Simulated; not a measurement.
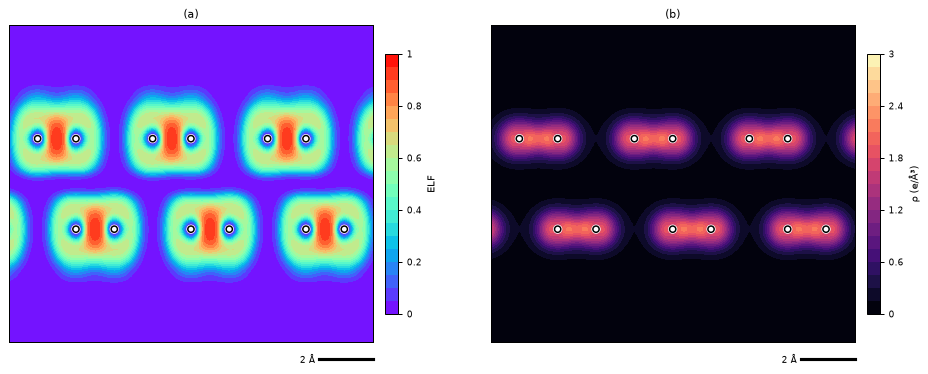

C. (a) ELF; (b) valence electron density on the (11̄0) plane of the calculation cell, a cut from vacuum to vacuum. Circles mark the nuclei in the plane (C).

All numbers below come from DFT PBE, scalar-relativistic, plane waves, PAW.

The density is the valence pseudo-density of a PAW calculation; it isn't the true density close to the nuclei.

Input file:

```
crystal:
  lattice:
    - [7.383, 0.0, 0.0]
    - [3.6915, 6.3938655561, 0.0]
    - [0.0, 0.0, 19.354]
  atoms:
    - { symbol: C, position: [0.0, 0.0, 0.4133512452] }
    - { symbol: C, position: [0.0, 0.3333333333, 0.4133512452] }
    - { symbol: C, position: [0.0, 0.6666666667, 0.4133512452] }
    - { symbol: C, position: [0.3333333333, 0.0, 0.4133512452] }
    - { symbol: C, position: [0.3333333333, 0.3333333333, 0.4133512452] }
    - { symbol: C, position: [0.3333333333, 0.6666666667, 0.4133512452] }
    - { symbol: C, position: [0.6666666667, 0.0, 0.4133512452] }
    - { symbol: C, position: [0.6666666667, 0.3333333333, 0.4133512452] }
    - { symbol: C, position: [0.6666666667, 0.6666666667, 0.4133512452] }
    - { symbol: C, position: [0.1111111111, 0.1111111111, 0.4133512452] }
    - { symbol: C, position: [0.1111111111, 0.4444444444, 0.4133512452] }
    - { symbol: C, position: [0.1111111111, 0.7777777778, 0.4133512452] }
    - { symbol: C, position: [0.4444444444, 0.1111111111, 0.4133512452] }
    - { symbol: C, position: [0.4444444444, 0.4444444444, 0.4133512452] }
    - { symbol: C, position: [0.4444444444, 0.7777777778, 0.4133512452] }
    - { symbol: C, position: [0.7777777778, 0.1111111111, 0.4133512452] }
    - { symbol: C, position: [0.7777777778, 0.4444444444, 0.4133512452] }
    - { symbol: C, position: [0.7777777778, 0.7777777778, 0.4133512452] }
    - { symbol: C, position: [0.0, 0.0, 0.5866487548] }
    - { symbol: C, position: [0.0, 0.3333333333, 0.5866487548] }
    - { symbol: C, position: [0.0, 0.6666666667, 0.5866487548] }
    - { symbol: C, position: [0.3333333333, 0.0, 0.5866487548] }
    - { symbol: C, position: [0.3333333333, 0.3333333333, 0.5866487548] }
    - { symbol: C, position: [0.3333333333, 0.6666666667, 0.5866487548] }
    - { symbol: C, position: [0.6666666667, 0.0, 0.5866487548] }
    - { symbol: C, position: [0.6666666667, 0.3333333333, 0.5866487548] }
    - { symbol: C, position: [0.6666666667, 0.6666666667, 0.5866487548] }
    - { symbol: C, position: [0.2222222222, 0.2222222222, 0.5866487548] }
    - { symbol: C, position: [0.2222222222, 0.5555555556, 0.5866487548] }
    - { symbol: C, position: [0.2222222222, 0.8888888889, 0.5866487548] }
    - { symbol: C, position: [0.5555555556, 0.2222222222, 0.5866487548] }
    - { symbol: C, position: [0.5555555556, 0.5555555556, 0.5866487548] }
    - { symbol: C, position: [0.5555555556, 0.8888888889, 0.5866487548] }
    - { symbol: C, position: [0.8888888889, 0.2222222222, 0.5866487548] }
    - { symbol: C, position: [0.8888888889, 0.5555555556, 0.5866487548] }
    - { symbol: C, position: [0.8888888889, 0.8888888889, 0.5866487548] }
scf:
  occupations: { method: gaussian, width: 0.05 }
output:
  forces: true
  stress: false
  core_levels: { shells: { C: "1s" }, counted_from: fermi_level }
  write_density: true
  write_potential: true
  elf: true
  volumetric_format: npy
hamiltonian:
  xc: pbe
kpoints:
  mp_grid: { grid: [12, 12, 1] }
efield:
  axis: 3
  dipole_correction: true
```

Launched as:

```sh
dft run input.yaml --threads 8 --pin off --max-ram 20480MiB --backend cpu --events-out ev --progress --plain --runs-dir out
```

Read the bonding off the picture.

Answer.
- The plane passes through C nuclei.
- C–C (1.42 Å): ρ at the midpoint is about 2 e/Å³; the ELF peaks at about 0.95 between the atoms (a covalent bond).
- The density dies away to nearly zero in the vacuum.

Time and hardware: the PBE single point behind this (36 atoms in its input) took 3.7 min of wall time on 8 threads of Arm Neoverse V1, with a peak memory of 4.3 GiB. The host was shared, and the program was a development build.
